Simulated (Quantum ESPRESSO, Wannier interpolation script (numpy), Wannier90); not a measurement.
# Spin Hall response of 1T WTe2 monolayer, part 3 of 3

How well does 1T WTe2 monolayer turn a charge current into a spin current?

Quantum ESPRESSO and Wannier90; PBE, plane waves, spinors with spin–orbit coupling; Wannier interpolation.

So far. Step 3 (Relaxation): Over 10 geometries the lattice constant goes from 3.546 to 3.516 Å and the thickness between the outer atoms from 3.68 to 3.73 Å; the total force ends at 9.0e-4 eV/Å. Step 4 (The state with spin–orbit coupling): The run, held to time reversal, converged; its Fermi energy lies at 3.65 eV on this program's zero.

## (10) Berry-phase sums

Level of this step: Wannier interpolation of PBE plane-wave DFT on spinors with spin-orbit coupling, PseudoDojo norm-conserving fully relativistic potentials; rigid bands, intrinsic parts (Wannier interpolation script (numpy)).

Now the model is summed over the zone. Several meshes show the convergence; the finer ones use the symmetry of the state to skip equivalent points.

A script takes Wannier90's subspace and gauge as they are, with no iterations of its own, and reads the exact spin matrices. Pairs of states closer than 0.02 eV are damped in the spin and orbital sums (the key broadening serves the optics alone). Meshes are rounded to multiples of the Wannier mesh, and the results are averaged over the point group, which imposes its zeros and equalities. The cell holds 16.5 Å along the normal, vacuum included. Logs give S/cm of that cell; tables and results give the sheet's conductance, and components with a current or field along the normal have no meaning.

The input, berry.in:

```
seed = w
model = wannier90
reduce_mesh = true
fermi_energy = 3.65896
temperature = 100
threads = 4
meshes = 55 55 1  115 115 1  170 170 1
outer_window = -10.3 22.11
frozen_window = -10.3 6.8
broadening = 0.1
filled_bands = 18
```

On the command line:

```
$ python berry.py berry.in
```

The program printed:

```text
Wannier interpolation of Berry-phase quantities

 bands 94, functions 28, k-points 25 (5 5 1), neighbours 8
 states in the outer window: 82 to 92; frozen: 24 to 26
 subspace: Omega_I = 48.4656 A^2 [...]; least singular value of the projections 1.36e-01; [...]; share on the trial orbitals 0.9158
 total spread 62.4549 A^2
   n      centre (A)                     spread (A^2)
   1    0.0000    0.0003    8.5332     6.2781
   2    0.0000    0.0001    8.2622     4.1047
   3    0.0000   -0.0002    8.2308     1.9661
   4    0.0000    0.0001    8.2292     1.9676
   5    0.0000    0.0001    8.2302     2.1388
   6    0.0000    0.0000    8.2298     2.1368
[...]
sums are averaged over 24 operations of the point group (12 with time reversal)
 model ready after 1 s

 anomalous Hall conductivity at the Fermi level (S/cm)
   mesh            T = 0: yz          zx          xy    |  T: yz          zx          xy       seconds   points summed
   55   55    1          0.0         0.0         0.0  |         0.0         0.0         0.0       1.5      3025
  115  115    1          0.0         0.0         0.0  |         0.0         0.0         0.0       0.7      1400
  170  170    1          0.0         0.0         0.0  |         0.0         0.0         0.0       1.4      2850
 mesh 55 55 1: spin Hall z:xy x:yz y:zx    -423.6      -9.5      23.6; orbital    -540.4     146.0    1278.9; Nernst   0.000   0.000   0.000
 mesh 115 115 1: spin Hall z:xy x:yz y:zx    -405.9     -11.9      20.9; orbital    -564.0     148.2    1294.6; Nernst   0.000   0.000   0.000
 mesh 170 170 1: spin Hall z:xy x:yz y:zx    -406.9     -11.9      21.0; orbital    -562.8     148.3    1294.2; Nernst   0.000   0.000   0.000
 largest part removed by the averaging on the shifted mesh 55 55 1 (noise of model and mesh): ahc 1, shc 29, ohc 102

 at the Fermi level, T = 100 K: states below 17.993, density of states 1.039 /eV a cell
[...]
plasma energies xx yy zz (eV):    1.003    1.003    0.000
[...]
spin Hall conductivity ((hbar/e) S/cm); rows current, columns field
   x       -47.2        0.0        0.0
             0.0       47.2      -11.9
             0.0      -21.0        0.0
   y         0.0       47.2       11.9
            47.2        0.0        0.0
            21.0        0.0        0.0
   z         0.0     -406.9        0.0
           406.9        0.0        0.0
             0.0        0.0        0.0
 orbital (atom-centred) Hall conductivity ((hbar/e) S/cm); rows current, columns field
   x        64.5        0.0        0.0
             0.0      -64.5      148.3
             0.0    -1294.2        0.0
   y         0.0      -64.5     -148.3
           -64.5        0.0        0.0
          1294.2        0.0        0.0
   z         0.0     -562.8        0.0
           562.8        0.0        0.0
             0.0        0.0        0.0
[...]
hybrid Wannier centres of the lowest 18 bands of the model
   normal  place   least direct gap (eV)   Z2
   b3      0.0          0.143                  0

 done after 5 s
```

Elapsed: 5.9 s, on 4 threads of Arm Neoverse V1, shared host; peak memory 0.19 GiB; 16 s of CPU time.

The coarse mesh showed a gap, so the Fermi energy was left as typed; on the dense mesh the bands cross it and the electron count is off, so these sums are not taken as properties.

This step gave:

| Quantity | Value |
| --- | --- |
| least singular value of the projections | 0.1358 |
| miss along the path near the Fermi energy, r.m.s. | 0.0489 eV |
| miss along the path near the Fermi energy, largest | 0.1787 eV |

## (11) Spin Hall conductivity by postw90

postw90 gives one component by its own formula, as a check of size and sign.

The input, w.win:

```
(the same file with)
berry = true
berry_task = shc
shc_method = qiao
berry_kmesh = 50 50 1
shc_alpha = 1
shc_beta = 2
shc_gamma = 3
kubo_adpt_smr = false
kubo_smr_fixed_en_width = 0.1
fermi_energy_min = 2.6590
fermi_energy_max = 4.6590
fermi_energy_step = 0.1
```

On the command line:

```
$ OMP_NUM_THREADS=1 mpirun -n 4 postw90.x w > shc.out
```

The program printed:

```text
[excerpt: banners, tables of k-points and intermediate centres left out]
                                    SYSTEM
                                    ------
                              Lattice Vectors (Ang)
                    a_1     3.515585   0.000000   0.000000
                    a_2    -1.757793   3.044586   0.000000
                    a_3     0.000000   0.000000  16.460000
                   Unit Cell Volume:     176.17962  (Ang^3)
                        Reciprocal-Space Vectors (Ang^-1)
                    b_1     1.787237   1.031862  -0.000000
                    b_2     0.000000   2.063724   0.000000
                    b_3     0.000000  -0.000000   0.381725
 *----------------------------------------------------------------------------*
 |   Site       Fractional Coordinate          Cartesian Coordinate (Ang)     |
 +----------------------------------------------------------------------------+
 | w    1   0.00000   0.00000   0.50000   |    0.00000   0.00000   8.23000    |
 | te   1   0.33333   0.66667   0.61343   |   -0.00000   2.02972  10.09707    |
 | te   2   0.66667   0.33333   0.38657   |    1.75779   1.01486   6.36293    |
 *----------------------------------------------------------------------------*
 *-------------------------------- POSTW90 -----------------------------------*
 |  Number of Wannier Functions               :                28             |
 |  Number of electrons per state             :                 1             |
 |  Scissor shift applied to conduction bands :             0.000             |
 |  Number of valence bands                   :       not defined             |
 |  Fermi energy     :      21 steps from    2.659 to    4.659 eV             |
 |  Output verbosity (1=low, 5=high)          :                 1             |
[... cut ...]
 | Completeness relation is fully satisfied [Eq. (B1), PRB 56, 12847 (1997)]  |
 +----------------------------------------------------------------------------+
 |                  b_k Vectors (Ang^-1) and Weights (Ang^2)                  |
 |                  ----------------------------------------                  |
 |            No.         b_k(x)      b_k(y)      b_k(z)        w_b           |
 |            ---        --------------------------------     --------        |
 +----------------------------------------------------------------------------+
 |                           b_k Directions (Ang^-1)                          |
 |                           -----------------------                          |
 |            No.           x           y           z                         |
 |            ---        --------------------------------                     |
 +----------------------------------------------------------------------------+
 Reading restart information from file w.chk :
 written on   at 00:16:12 ... done
 Reading overlaps from w.mmn in get_AA_R
 Computed and read Wannier centres different. This can happen for guiding_centres=T
 Reading spin matrices from w.spn in get_SS_R : Created
 Reading spin matrices from w.spn in get_SHC_R : Created
 Reading overlaps from w.mmn in get_SHC_R
 Properties calculated in module  b e r r y
   * Spin Hall Conductivity
     Qiao's SHC (Phys.Rev.B 98.214402)
     Fermi energy scan
 Calculation started
   k-points       wall      diff
 Interpolation grid: 50 50 1
 Using fixed smearing
       fixed smearing width    0.100 eV
 Output data files related to Spin Hall conductivity:
   * w-shc-fermiscan.dat
 All done: postw90 exiting
```

Hardware: 4 MPI ranks.

T = 0 K, mesh [50, 50, 1]. Spin Hall conductivity, z:xy against shift of the Fermi energy, zero at the Fermi energy typed for the model:

```tsv
shift of the Fermi energy (eV)	spin Hall conductivity, z:xy ((hbar/e) e²/h)
-1.000	-0.363
-0.900	-0.371
-0.800	-0.469
-0.700	-0.548
-0.600	-0.628
-0.500	-0.746
-0.400	-0.873
-0.300	-1.08
-0.200	-1.32
-0.100	-1.52
0.000	-1.66
0.100	-1.18
0.200	-0.738
0.300	-0.562
0.400	-0.783
0.500	-1.47
0.600	-1.10
0.700	-0.584
0.800	0.377
0.900	1.16
1.000	1.44
```

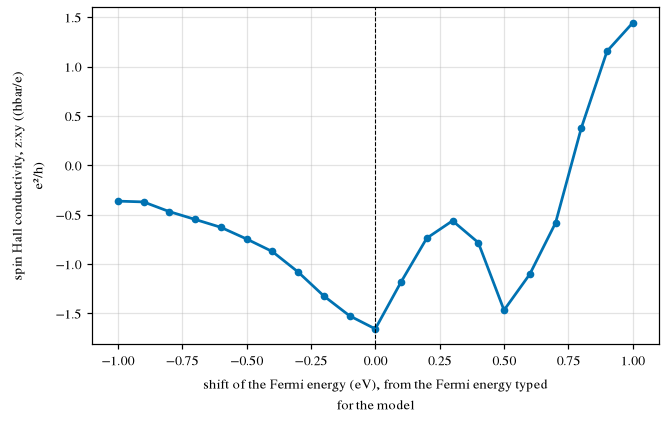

Spin Hall conductivity, z:xy against shift of the Fermi energy.

The scan is centred on the Fermi energy typed for the model. At zero temperature and on this coarse mesh it is a rough check.

## (12) Results

| Item | Value |
| --- | --- |
| Hall conductivities | none obtained |

What this shows: No Hall value is taken from this chain: the electron count at the typed Fermi energy is off, as told above.

[Logs and program files are shortened in this print: banners, set-up blocks, solver, clock and traceback lines can be left out without a mark of their own.]

[Logs are printed without paths, hosts, clocks, repeated set-up lines and the standing remarks that a program may print on its own settings, such as how far it seeks lower states.]

[Hosts, paths, dates, database ids (printed as entryN), source tags and the programs' standing remarks are cut or masked in the printed files.]

[Where a cell is said to come from a database of computed structures, the database is the Materials Project.]

[Lattice constants of own cells that a recipe calls measured were typed without a cited source.]

[This study's Quantum ESPRESSO runs used version 7.5.]
